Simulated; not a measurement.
| atom | x (Å) | y (Å) | z (Å) |
| --- | --- | --- | --- |
| La | 0.1006 | 0.0969 | -0.1002 |
| S | 0.0156 | -0.4906 | 2.7855 |
| C | 1.4610 | -0.1111 | 3.6225 |
| C | 1.4605 | -0.5366 | 5.0756 |
| C | 2.6173 | 0.5357 | 3.1475 |
| C | 2.8819 | 1.0598 | 1.8581 |
| C | 4.1905 | 1.7731 | 1.6043 |
| O | 2.0787 | 0.9871 | 0.8638 |
| H | 2.3663 | -0.1967 | 5.6151 |
| H | 0.5607 | -0.1448 | 5.5911 |
| H | 1.3988 | -1.6425 | 5.1441 |
| H | 3.4216 | 0.6808 | 3.8852 |
| H | 4.8578 | 1.7820 | 2.4854 |
| H | 3.9821 | 2.8188 | 1.2958 |
| H | 4.7129 | 1.2916 | 0.7522 |
| S | -2.7838 | 0.0061 | 0.4931 |
| C | -3.6240 | 1.4513 | 0.1194 |
| C | -5.0763 | 1.4472 | 0.5477 |
| C | -3.1525 | 2.6098 | -0.5259 |
| C | -1.8647 | 2.8777 | -1.0522 |
| C | -1.6139 | 4.1895 | -1.7605 |
| O | -0.8690 | 2.0758 | -0.9840 |
| H | -5.6185 | 2.3521 | 0.2097 |
| H | -5.5908 | 0.5466 | 0.1563 |
| H | -5.1423 | 1.3845 | 1.6537 |
| H | -3.8918 | 3.4133 | -0.6673 |
| H | -2.4986 | 4.8520 | -1.7734 |
| H | -1.2963 | 3.9859 | -2.8044 |
| H | -0.7684 | 4.7158 | -1.2713 |
| S | -0.4881 | -2.7867 | -0.0090 |
| C | -0.1138 | -3.6268 | -1.4539 |
| C | -0.5383 | -5.0804 | -1.4483 |
| C | 0.5287 | -3.1543 | -2.6136 |
| C | 1.0502 | -1.8650 | -2.8834 |
| C | 1.7549 | -1.6127 | -4.1967 |
| O | 0.9808 | -0.8692 | -2.0817 |
| H | -0.1955 | -5.6234 | -2.3510 |
| H | -0.1493 | -5.5919 | -0.5451 |
| H | -1.6445 | -5.1489 | -1.3901 |
| H | 0.6714 | -3.8938 | -3.4166 |
| H | 1.7758 | -2.4999 | -4.8558 |
| H | 2.7957 | -1.2837 | -3.9957 |
| H | 1.2566 | -0.7744 | -4.7261 |

Geometry: PBE-D4/def2-SVP; core potentials replace the inner electrons of La.

These are results of RKS PBE0-D4/def2-TZVP, not measurements.

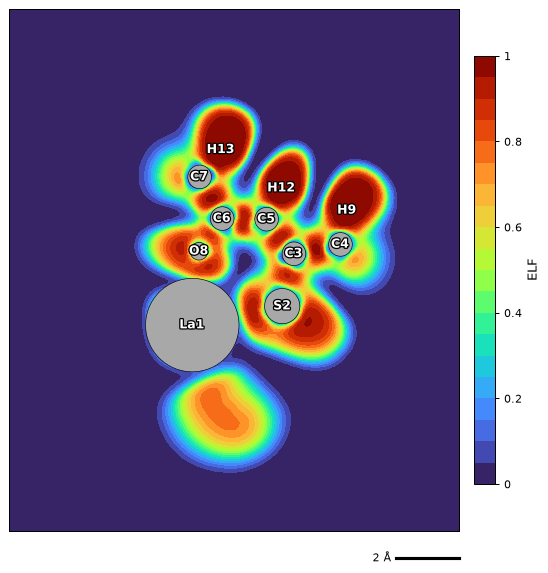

C15H21LaO3S3. Electron localisation function on the plane of atoms C5, C6 and C7. Grey discs cover the atomic cores.

Question: Read the bonding off the picture.

Answer:
- Atoms in the plane: La, S, C, O and H.
- C–O (1.28 Å): the ELF peaks at about 0.85 between the atoms: a short, strongly polar bond.
- C–C (1.41 Å): the ELF peaks at about 0.95 between the atoms; localised, covalent bonding.
- C–S (1.71 Å): the ELF peaks at about 0.90 between the atoms (localised, covalent bonding).
- La–O (2.37 Å): the ELF is about 0.20 at the midpoint: a largely ionic contact.
- La–S (2.95 Å): the ELF peaks at about 0.95 in the valence shell of S, 1.0 Å from its nucleus, and is about 0.25 at the midpoint: a closed-shell, largely ionic contact.

Cost: the PBE0-D4/def2-TZVP single point behind this (43 atoms in its input) took 5.5 s on one NVIDIA H100 GPU, with 2 threads of AMD EPYC 7R13. Command: `dft run in.yaml --threads 2 --pin off --events-out ev --progress --plain --max-ram 32768MiB --backend cuda --devices 0, --max-vram 18GiB`. The host and GPU were shared, and the program was a development build.
